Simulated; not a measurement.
## Na3TeF (model cell, started as antiperovskite): phonon inputs changed

Aim: a phonon run on Na3TeF (model cell, started as antiperovskite) at the usual settings, then tests of other inputs against it.

Method: DFT PBEsol, scalar-relativistic, plane waves, PAW; PAW set soft_1.

The structure was built from a prototype and need not be the compound's stable phase.

## 1. Set-up

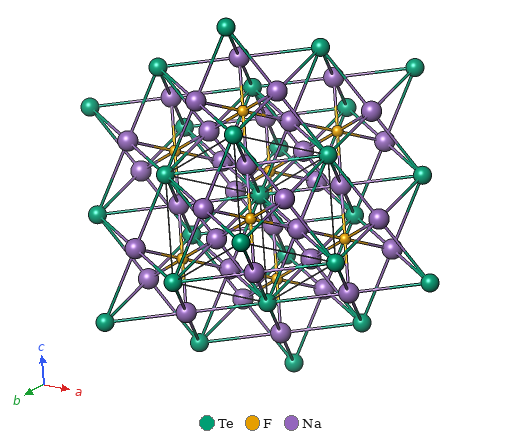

The starting structure, seen from a free direction (tellurium teal, fluorine orange, sodium purple). 2×2×2 cells are drawn. Some periodic images of atoms are drawn too.

## 2. Zone-centre response

The cell comes from relaxations at this level that are not shown. The zone centre comes first: it holds the modes that light can see, as far as symmetry allows. The response to a homogeneous field gives the Born charges and the dielectric tensor.

input.yaml

```yaml
crystal:
  lattice:
    - [4.6665272377, 0.0, 0.0]
    - [0.0, 4.6665272377, 0.0]
    - [0.0, 0.0, 4.6665272377]
  atoms:
    - { symbol: Te, position: [0.0, 0.0, 0.0] }
    - { symbol: F, position: [0.5, 0.5, 0.5] }
    - { symbol: Na, position: [0.5, 0.5, 0.0] }
    - { symbol: Na, position: [0.5, 0.0, 0.5] }
    - { symbol: Na, position: [0.0, 0.5, 0.5] }
kpoints:
  mp_grid: { grid: [8, 8, 8] }
hamiltonian:
  xc: pbesol
  pseudopotentials: { kind: paw, paw: { folder: soft_1 }, xc_functional: pbe }
scf:
  occupations: { method: fixed }
output:
  eigenvalues: true
phonons:
  method: dfpt
  dielectric: true
  rigid_motions: translations
```

The run is started by

```sh
$ dft run input.yaml --threads 4 --pin off --max-ram 16384MiB --backend cpu --events-out ev --progress --plain --runs-dir out
```

Numbers of over 12 decimals in the logs are rounded to 6 here.

The log of the run:

```text
Engine: dft, aarch64-unknown-linux-gnu
Pseudopotentials: kind: paw
Pseudopotential: Te, paw, valence charge 16, recommended cutoff 420 eV (normal), soft_1/Te.paw
Pseudopotential: F, paw, valence charge 7, recommended cutoff 420 eV (normal), soft_1/F.paw
Pseudopotential: Na, paw, valence charge 9, recommended cutoff 420 eV (normal), soft_1/Na.paw
Functional definition: PBEsol
  exchange = pbesol_x
  correlation = pbesol_c
Crystal: 5 atoms, lattice volume = 101.621 Å³
Basis set: ecut = 420 eV, 1935 PW (Γ), exchange–correlation on 64×64×64 points (8 copies of the dense FFT grid, shifted against one another)
Bands: 30, of which v1, the nominal top of the filled ones, is band 25 counted from 1 (24 counted from 0)
Symmetry: 48 space group operations
k-points: 170 of 512 (irreducible under 2 space group operations, time reversal used)
Non-local potential: Te, projectors of the file, l = 0: 2, l = 1: 2, l = 2: 2, l = 3: 1
Non-local potential: F, projectors of the file, l = 0: 2, l = 1: 2, l = 2: 1
Non-local potential: Na, projectors of the file, l = 0: 3, l = 1: 2, l = 2: 1
PAW form: soft (Blöchl's): semilocal exchange-correlation on the pseudo side does not see the compensation charge
PAW frozen core: Te, regenerated for the run's functional, and the local potential with it (the file was generated under x = pbe(κ = 0.804, μ = 0.219515), c = pbe(β = 0.066725))
PAW frozen core: F, regenerated for the run's functional, and the local potential with it (the file was generated under x = pbe(κ = 0.804, μ = 0.219515), c = pbe(β = 0.066725))
PAW frozen core: Na, regenerated for the run's functional, and the local potential with it (the file was generated under x = pbe(κ = 0.804, μ = 0.219515), c = pbe(β = 0.066725))
PAW one-centre angular grid: Te, 590 points (default); XC on 64 Gauss nodes
PAW one-centre angular grid: F, 110 points (default); XC on 64 Gauss nodes
PAW one-centre angular grid: Na, 110 points (default); XC on 64 Gauss nodes
Initial density: superposition of atomic densities (chi_scale 0.1, normalization cell, long waves kept (reshape's long-wave potential 0.00 eV rms))
Initial wavefunctions: pseudopotential atomic-orbital guess
Functional: x = pbesol(κ = 0.804, μ = 0.123457), c = pbesol(β = 0.046)
SCF iter   1: F=—  HF=-12147.894779 eV  |F-HF|=—  |Δ(HF+E_count)|=         —  Δρ=2.85e-1  dr2=8.52e1  ethr=3.10e-3  ⟨swp⟩=5.0  Hψ=21054  notcnv=0  defer=425
preconditioner: auto → Resta (q_TF=auto, 2.424 Å⁻¹)  ε∞=4.7  [insulator: Δε(μ)=0.000 eV  Ē_g=7.118 eV  n_scr=26 (ndim 8)  ℏωp=13.8 eV  f_vac=0.000  ε∞_Penn≈4.7]
SCF iter   2: F=—  HF=-12139.064880 eV  |F-HF|=—  |Δ(HF+E_count)|=    8.83e0  Δρ=1.64e-1  dr2=1.41e1  ethr=3.10e-3  ⟨swp⟩=3.8  Hψ=13413  notcnv=0  defer=468
SCF iter   3: F=—  HF=-12135.302697 eV  |F-HF|=—  |Δ(HF+E_count)|=    3.76e0  Δρ=5.21e-2  dr2=1.60e0  ethr=3.10e-3  ⟨swp⟩=3.1  Hψ=11086  notcnv=0  defer=427
SCF iter   4: F=—  HF=-12135.073854 eV  |F-HF|=—  |Δ(HF+E_count)|=   2.29e-1  Δρ=1.47e-2  dr2=2.35e-1  ethr=3.10e-3  ⟨swp⟩=2.2  Hψ=8131  notcnv=0  defer=387
SCF iter   5: F=—  HF=-12135.031160 eV  |F-HF|=—  |Δ(HF+E_count)|=   4.27e-2  Δρ=4.31e-3  dr2=3.19e-2  ethr=4.70e-4  ⟨swp⟩=2.0  Hψ=7840  notcnv=0  defer=490
SCF iter   6: F=—  HF=-12135.024486 eV  |F-HF|=—  |Δ(HF+E_count)|=   6.67e-3  Δρ=2.75e-3  dr2=1.21e-2  ethr=6.38e-5  ⟨swp⟩=2.2  Hψ=6226  notcnv=0  defer=496
SCF iter   7: F=—  HF=-12135.020740 eV  |F-HF|=—  |Δ(HF+E_count)|=   3.75e-3  Δρ=1.01e-3  dr2=1.31e-3  ethr=2.43e-5  ⟨swp⟩=2.3  Hψ=6363  notcnv=0  defer=496
SCF iter   8: F=—  HF=-12135.020549 eV  |F-HF|=—  |Δ(HF+E_count)|=   1.91e-4  Δρ=6.06e-4  dr2=5.24e-4  ethr=2.62e-6  ⟨swp⟩=1.6  Hψ=6630  notcnv=0  defer=492
SCF iter   9: F=—  HF=-12135.020390 eV  |F-HF|=—  |Δ(HF+E_count)|=   1.59e-4  Δρ=1.27e-4  dr2=2.59e-5  ethr=1.05e-6  ⟨swp⟩=2.0  Hψ=6123  notcnv=0  defer=481
SCF iter  10: F=—  HF=-12135.020381 eV  |F-HF|=—  |Δ(HF+E_count)|=   8.48e-6  Δρ=3.07e-5  dr2=1.03e-6  ethr=5.18e-8  ⟨swp⟩=2.0  Hψ=6478  notcnv=0  defer=430
SCF iter  11: F=—  HF=-12135.020381 eV  |F-HF|=—  |Δ(HF+E_count)|=   2.93e-7  Δρ=3.46e-6  dr2=9.43e-9  ethr=2.07e-9  ⟨swp⟩=2.0  Hψ=7419  notcnv=0  defer=410
SCF iter  12: F=—  HF=-12135.020382 eV  |F-HF|=—  |Δ(HF+E_count)|=  7.71e-10  Δρ=9.66e-7  dr2=8.21e-10  ethr=1.89e-11  ⟨swp⟩=2.0  Hψ=8985  notcnv=0  defer=410
SCF iter  13: F=—  HF=-12135.020382 eV  |F-HF|=—  |Δ(HF+E_count)|=  3.82e-10  Δρ=4.11e-7  dr2=1.36e-10  ethr=1.00e-12  ⟨swp⟩=15.6  Hψ=37161  notcnv=0
SCF iter  14: F=-12135.020382 eV  HF=-12135.020382 eV  |F-HF|=3.64e-12  |Δ(HF+E_count)|=  2.00e-11  Δρ=1.04e-7  dr2=9.54e-12  ethr=1.00e-12  ⟨swp⟩=6.4  Hψ=22703  notcnv=0
SCF 1 converged in 14 iterations: F = -12135.020382 eV  dr2 = 9.54e-12
  greatest PAW one-centre occupation: 0.999 electrons in one spin orbital (limit 2), on the Na atom at site 4 (counted from 0), in its partial waves of l = 0
DFPT response loops at Γ: preconditioner auto → Resta (q_TF=auto, 2.424 Å⁻¹)  ε∞=5.2 (no band partly filled); β = 1.00, the filter's whole step (`scf.mixing.beta` (0.50) is not read by the response loops at its default; to damp them type it under 1.00, their step now; it binds the ground state too); Broyden in place of MSR1
── the response to a field inside a basis, on 8×8×8 k-points: an SCF that follows is theirs, and a resumed run solves both again ──
Bands: 26, of which v1, the nominal top of the filled ones, is band 25 counted from 1 (24 counted from 0)
k-points: 20 of 512
Initial density: handed on by an earlier stage of this run
Initial wavefunctions: pseudopotential atomic-orbital guess (no wavefunctions were taken with the density)
Eigensolver: Dense (20 Hₖ)
SCF iter   1: F=—  HF=-12134.994896 eV  |F-HF|=—  |Δ(HF+E_count)|=         —  Δρ=1.91e-4  dr2=1.02e-5  ethr=1.00e-1
preconditioner: auto → Resta (q_TF=auto, 2.424 Å⁻¹)  ε∞=4.3  [insulator: Δε(μ)=2.611 eV  Ē_g=7.594 eV  n_scr=26 (ndim 8)  ℏωp=13.8 eV  f_vac=0.000  ε∞_Penn≈4.3]
SCF iter   2: F=—  HF=-12134.994897 eV  |F-HF|=—  |Δ(HF+E_count)|=   2.58e-7  Δρ=6.82e-5  dr2=3.10e-6  ethr=2.05e-8
SCF iter   3: F=—  HF=-12134.994897 eV  |F-HF|=—  |Δ(HF+E_count)|=   3.97e-7  Δρ=3.82e-5  dr2=7.07e-7  ethr=6.20e-9
SCF iter   4: F=-12134.994897 eV  HF=-12134.994897 eV  |F-HF|=5.80e-9  |Δ(HF+E_count)|=   1.33e-7  Δρ=3.86e-6  dr2=1.22e-8  ethr=1.41e-9
SCF 1 converged in 4 iterations: F = -12134.994897 eV  dr2 = 1.22e-8
DFPT response loops at Γ: preconditioner auto → none (the input reference at scf.mixing.eps_inf says where Resta's filter doesn't serve); β = 0.50; Broyden in place of MSR1
SCF converged after 14 iterations
Free energy (F): -12135.020382 eV
Harris-Foulkes:  -12135.020382 eV  (|F-HF|=3.64e-12)
Internal energy: -12135.020382 eV  (E = F + TS)
E sigma→0 (E₀):  -12135.020382 eV
Fermi energy:    4.772029 eV
--- Per-component energies (eV) ---
  E_band       = -924.979341
  E_kinetic    = 712.425716
  E_local      = -6365.797171  (includes V_loc(G=0)·N_el)
  E_nonlocal   = 993.708286
  E_hartree    = 2422.421205
  E_xc         = -308.121293
  E_vxc        = -343.217185  (∫ρ·V_xc dr)
  E_paw        = -5644.918337  (= ΣΔE_a)
  E_vpaw       = -766.942311  (= ΣTr[D̂ρ^β])
  E_aug_tail   = 0.001033  (compensation charges beyond the density's cutoff)
  E_ewald      = -3945.321156
  E_core_change = 0.581335  (= ΣΔE_core)
  E_smearing   = -0.000000  (= −TS)
  E_closure    = 0.000000  (closes the sum)
  Σ components = -12135.020382   (vs F -12135.020382, Δ=0.00e0)
--- Band table (eV; the first three rows and the last of 170) ---
  k-point 0: bands = [... 21 lower, 0.3342, 4.5073, 4.5073, 4.5073, 6.9614, 8.8800, 8.8800, 13.0744, ... 1 higher]
  k-point 1: bands = [... 21 lower, 0.3375, 4.0533, 4.5164, 4.5164, 7.3208, 8.9572, 9.3252, 12.5088, ... 1 higher]
  k-point 2: bands = [... 21 lower, 0.3458, 3.2876, 4.5387, 4.5387, 7.8764, 9.1654, 10.4761, 11.7848, ... 1 higher]
  k-point 169: bands = [... 21 lower, 0.1419, 3.2648, 3.2648, 3.2648, 8.9990, 8.9990, 8.9990, 11.2075, ... 1 higher]
--- Phonons (Γ-DFPT): 4 representative perturbations + reference, on 170 of 512 k-points (Σ response iterations 13) ---
  k mesh reduced under 2 symmetry operations, with k and −k counted as one. Each operation leaves every solved perturbation unchanged. A smaller set is not considered because the run solves the response to a homogeneous field
  ASR residual: 2.070e-3 → 0.000e0 eV/Å²; symmetrization residual: 1.208e-5 eV/Å²
  ASR residual per site (eV/Å²): 2.27e-5 1.70e-3 2.07e-3 2.07e-3 2.07e-3
  Γ frequencies (cm⁻¹): 0.00 0.00 0.00 107.86 107.86 107.86 123.99 123.99 123.99 188.40 188.40 188.40 237.97 237.97 237.97
  ε∞ (high-frequency dielectric tensor):
        4.149283     0.000000     0.000000
        0.000000     4.149283     0.000000
        0.000000     0.000000     4.149283
  ε⁰ (static dielectric tensor: ions relaxed, cell fixed):
       10.549400     0.000000    -0.000000
        0.000000    10.549400     0.000000
       -0.000000     0.000000    10.549400
  ε⁰ − ε∞ (ionic part):
        6.400117     0.000000    -0.000000
        0.000000     6.400117     0.000000
       -0.000000     0.000000     6.400117
  softest optical mode at Γ: 107.86 cm⁻¹; the repairs (sum rule, projections) moved no ω² at Γ by more than (5.20 cm⁻¹)²
  Born effective charges Z* (e; rows j = field, columns β = displacement):
    site 0:
        -1.92308    0.00000   -0.00000
        -0.00000   -1.92308   -0.00000
         0.00000    0.00000   -1.92308
    site 1:
        -1.46506   -0.00000   -0.00000
         0.00000   -1.46506    0.00000
         0.00000   -0.00000   -1.46506
    site 2:
         1.30303   -0.00000    0.00000
         0.00000    1.30303   -0.00000
         0.00000    0.00000    0.78209
    site 3:
         1.30303   -0.00000   -0.00000
        -0.00000    0.78209   -0.00000
         0.00000    0.00000    1.30303
    site 4:
         0.78209    0.00000   -0.00000
         0.00000    1.30303   -0.00000
         0.00000    0.00000    1.30303
  Z* charge neutrality: 7.050e-3 e pre-enforcement
  solved inside a basis spanned on kpoints, on 8×8×8 k-points, its susceptibility summed on 12×12×12: ε∞ is read to err by 1.3e-2, Z* by 1.9e-2 e (field_mesh: kpoints solves on kpoints); Z* is corrected for what the basis lacks
  optical modes at Γ without the LO–TO term, one row a degenerate level:
      ω (cm⁻¹)  modes    IR ((D/Å)²/amu)
        107.86      3             6.3873
        123.99      3             0.0000
        188.40      3             8.7513
        237.97      3             6.7515
  optical modes at Γ + LO–TO along q̂ = [1.0000, 0.0000, 0.0000]:
      ω (cm⁻¹)  modes    IR ((D/Å)²/amu)
        107.86      2             4.2582
        123.99      3             0.0000
        129.70      1             0.4396
        188.40      2             5.8342
        211.20      1             0.7418
        237.97      2             4.5010
        281.50      1             6.1153
  optical modes at Γ + LO–TO along q̂ = [0.0000, 1.0000, 0.0000]:
      ω (cm⁻¹)  modes    IR ((D/Å)²/amu)
        107.86      2             4.2582
        123.99      3             0.0000
        129.70      1             0.4396
        188.40      2             5.8342
        211.20      1             0.7418
        237.97      2             4.5010
        281.50      1             6.1153
  optical modes at Γ + LO–TO along q̂ = [0.0000, 0.0000, 1.0000]:
      ω (cm⁻¹)  modes    IR ((D/Å)²/amu)
        107.86      2             4.2582
        123.99      3             0.0000
        129.70      1             0.4396
        188.40      2             5.8342
        211.20      1             0.7418
        237.97      2             4.5010
        281.50      1             6.1153
```

Run time: 93 s. Hardware: 4 threads of Arm Neoverse V1, shared host; peak memory 2 GiB; 5.9 min of CPU time.

Reading the cycles: dr2 is the Hartree energy of the density residual (eV), the measure of convergence; HF is the Harris–Foulkes estimate of the energy, which meets the free energy F at convergence.

Numbers from this step:

* gap on the k-mesh: 2.189 eV
* volume per atom: 20.32 Å³
* sum-rule residual before enforcement: 0.002070 eV/Å²
* miss of the charge sum rule: 0.007050 e
* estimated error of the dielectric tensor: 0.01325
* estimated error of the Born charges: 0.01907 e
* point group: m-3m
* highest optical mode at the zone centre (no LO-TO term): 238.0 cm⁻¹
* lowest optical zone-centre mode: 107.9 cm⁻¹
* mean high-frequency dielectric constant: 4.149
* largest Born charge (third of the trace): -1.923 e
* mean static dielectric constant: 10.55
* top of the zone-centre spectrum with the field: 281.5 cm⁻¹

Without the LO-TO term. Patterns of degenerate modes are one choice out of their space. Modes at Γ, with each element's share of the kinetic energy:

```
mode  frequency (cm⁻¹)  symmetry  Te %  F %  Na %
   1               0.0  acoustic    59    9    32
   2               0.0  acoustic    59    9    32
   3               0.0  acoustic    59    9    32
   4             107.9       T1u    41    8    51
   5             107.9       T1u    41    8    51
   6             107.9       T1u    41    8    51
   7             124.0       T2u     0    0   100
   8             124.0       T2u     0    0   100
   9             124.0       T2u     0    0   100
  10             188.4       T1u     0   30    70
  11             188.4       T1u     0   30    70
  12             188.4       T1u     0   30    70
  13             238.0       T1u     0   53    46
  14             238.0       T1u     0   53    46
  15             238.0       T1u     0   53    46
```

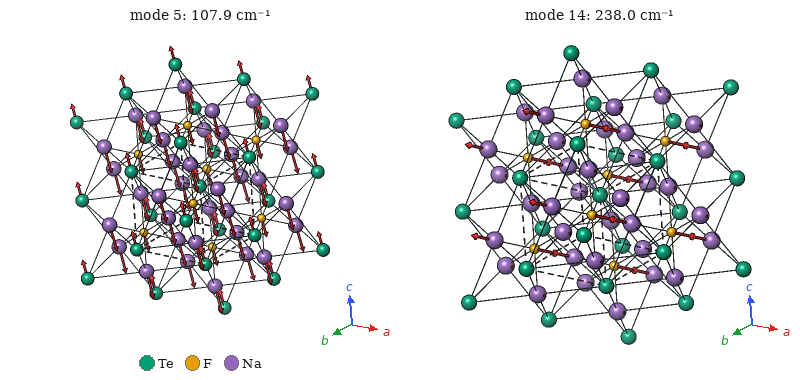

Displacement patterns of modes 5 and 14 at Γ; arrows are exaggerated. 2×2×2 cells are drawn. Some periodic images of atoms are drawn too.

Before it was imposed, the acoustic sum rule was missed by 0.0021 eV/Å² and the charge sum rule by 0.0071 e. Small misses are needed for a sound result but don't prove that mesh and cutoff are converged. The lowest optical mode is real, 108 cm⁻¹.

(Part 1 of 2 ends here.)

[Logs are printed without paths, hosts, clocks, repeated set-up lines and the standing remarks that a program may print on its own settings, such as how far it seeks lower states.]

[Hosts, paths, dates, database ids (printed as entryN), source tags and the programs' standing remarks are cut or masked in the printed files.]
